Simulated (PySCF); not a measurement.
**NMR shielding calculation of C4H9BN2**

System: C4H9BN2.
Method: GIAO PBE0/pcSseg-1 NMR shielding, non-relativistic, gas phase (PySCF 2.14.0).

The geometry comes from this level: GFN2-xTB. Figures and captions count atoms from 1; the log counts them from 0 in places.

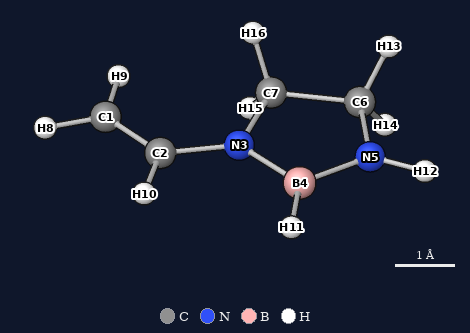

The structure as given in the input (ball-and-stick view, seen at a tilt; atoms are numbered from 1 in the order of the input). Bond lengths as drawn: B–H 1.16 Å, B–N 1.39 to 1.42 Å, C–C 1.33 to 1.54 Å, C–H 1.07 to 1.10 Å, C–N 1.37 to 1.45 Å and H–N 1.00 Å.

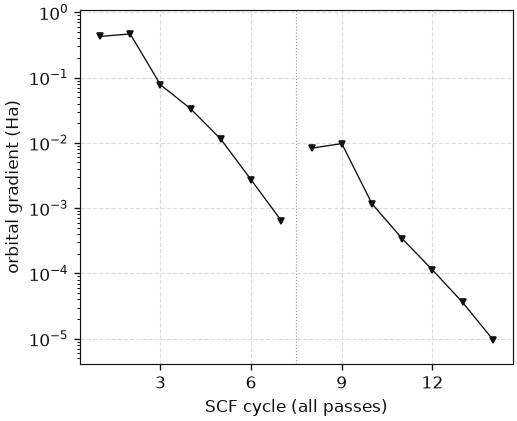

Convergence of the self-consistent field: orbital gradient against the SCF cycle. The dotted line marks the change from a coarse to the final integration grid. The first 7 cycles use a coarse grid, the final grid takes over at cycle 8, and the field converges after 14 cycles in all.

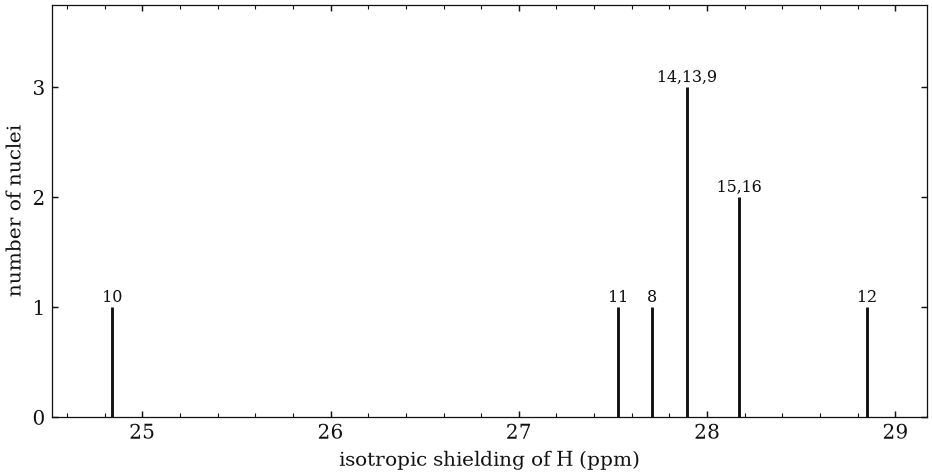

Isotropic shieldings of the hydrogen nuclei in this fixed geometry, labelled by atom number; shielding grows to the right, so chemical shift grows to the left. The least shielded is H10 (24.8 ppm), the most shielded H12 (28.8 ppm).

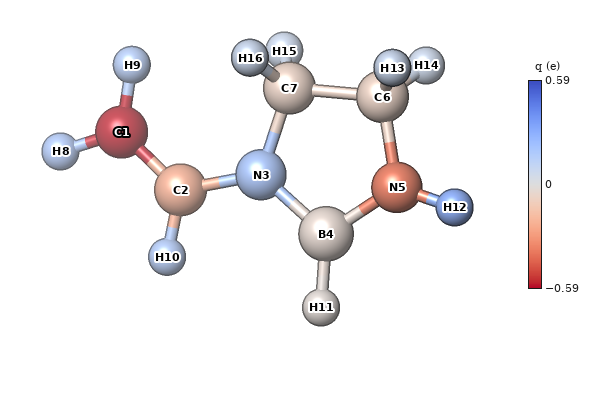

ESP-fitted charges, as the colour of each atom (ball-and-stick view, seen at a tilt; atoms are numbered from 1 in the order of the input). By element: C −0.56 to −0.08, N −0.38 to +0.22, B −0.04 and H −0.02 to +0.29 e.

The input and output of the run follow.

### Input
```
{"job": {"kind": "nmr", "xc": "PBE0", "basis": "pcSseg-1"}, "charge": 0, "multiplicity": 1}
C      2.531118    -0.508799     0.341752
C      1.585305    -0.596479    -0.590694
N      0.276795    -0.205527    -0.475245
B     -0.768608    -0.291366    -1.432289
N     -1.923474     0.210529    -0.833141
C     -1.703250     0.633811     0.533753
C     -0.201627     0.383898     0.764577
H      3.528569    -0.851750     0.138676
H      2.355018    -0.104076     1.322035
H      1.814897    -1.013400    -1.562308
H     -0.674813    -0.705781    -2.515279
H     -2.854295     0.299940    -1.199157
H     -1.961806     1.691823     0.667344
H     -2.316748     0.047630     1.230394
H     -0.030272    -0.298719     1.604328
H      0.335593     1.317210     0.970041
```

The first line tells a small driver script what to run in PySCF; the rest is the geometry in Å.

Launched with:
```bash
OMP_NUM_THREADS=1 python <driver script> task.json out
```

### What the program printed
```
coarse grid: 13136 points
cycle   1  E = -291.7725646505  dE =  1.048e+00  |g| = 4.260e-01  |ddm| = 3.520e+00
cycle   2  E = -291.7685292625  dE =  4.035e-03  |g| = 4.646e-01  |ddm| = 7.325e-01
cycle   3  E = -291.8186835024  dE = -5.015e-02  |g| = 7.766e-02  |ddm| = 3.765e-01
cycle   4  E = -291.8198672716  dE = -1.184e-03  |g| = 3.319e-02  |ddm| = 8.670e-02
cycle   5  E = -291.8201123028  dE = -2.450e-04  |g| = 1.134e-02  |ddm| = 3.278e-02
cycle   6  E = -291.8201382691  dE = -2.597e-05  |g| = 2.720e-03  |ddm| = 8.844e-03
cycle   7  E = -291.8201397157  dE = -1.447e-06  |g| = 6.414e-04  |ddm| = 2.089e-03
final grid: 126376 points
cycle   8  E = -291.8575598545  dE = -4.502e-05  |g| = 8.281e-03  |ddm| = 3.221e-02
cycle   9  E = -291.8575545169  dE =  5.338e-06  |g| = 9.740e-03  |ddm| = 1.499e-02
cycle  10  E = -291.8575770897  dE = -2.257e-05  |g| = 1.167e-03  |ddm| = 7.969e-03
cycle  11  E = -291.8575773679  dE = -2.782e-07  |g| = 3.398e-04  |ddm| = 9.930e-04
cycle  12  E = -291.8575773916  dE = -2.377e-08  |g| = 1.133e-04  |ddm| = 3.347e-04
cycle  13  E = -291.8575773947  dE = -3.035e-09  |g| = 3.596e-05  |ddm| = 1.251e-04
cycle  14  E = -291.8575773950  dE = -2.932e-10  |g| = 9.726e-06  |ddm| = 3.191e-05
converged SCF energy = -291.8575773950

GIAO shielding tensors (ppm)
atom      isotropic    diamagn.    paramagn.     s11        s22        s33       span
  0 C       99.962     255.659    -155.697     16.296    112.422    171.167    154.871
  1 C       42.301     248.403    -206.102    -69.396     58.820    137.479    206.875
  2 N      126.360     327.592    -201.232     44.405    161.913    172.762    128.357
  3 B       75.929     198.361    -122.432     54.450     71.379    101.960     47.511
  4 N      173.003     322.380    -149.377    103.908    182.685    232.415    128.507
  5 C      138.366     247.522    -109.156    113.655    134.695    166.748     53.093
  6 C      138.801     248.495    -109.694    118.564    133.787    164.052     45.488
  7 H       27.707      28.484      -0.777     25.811     26.235     31.076      5.265
  8 H       27.911      32.836      -4.925     25.467     25.605     32.662      7.195
  9 H       24.841      30.013      -5.172     21.588     24.887     28.048      6.460
 10 H       27.527      31.514      -3.987     25.810     27.193     29.578      3.768
 11 H       28.849      31.165      -2.317     22.103     27.023     37.420     15.317
 12 H       27.893      29.493      -1.601     23.248     26.538     33.893     10.645
 13 H       27.873      29.644      -1.771     23.085     26.560     33.974     10.889
 14 H       28.167      32.145      -3.979     23.668     27.587     33.245      9.578
 15 H       28.173      31.902      -3.729     23.696     27.276     33.546      9.851
```

### Results in brief

| quantity | value |
| --- | --- |
| outcome | converged |
| total energy | −291.857577 hartree |
| HOMO | −5.68 eV |
| LUMO | 0.83 eV |
| dipole moment | 2.28 D |
| isotropic shielding, C | 42.3 to 138.8 ppm |
| isotropic shielding, N | 126.4 to 173.0 ppm |
| isotropic shielding, B | 75.9 ppm |
| isotropic shielding, H | 24.8 to 28.8 ppm |
| hardware | 1 CPU thread, shared host |
| wall time | 21 s |
| peak memory | 0.74 GiB |

Hardware: one thread of AMD EPYC 7B13. The machine was shared with other jobs.
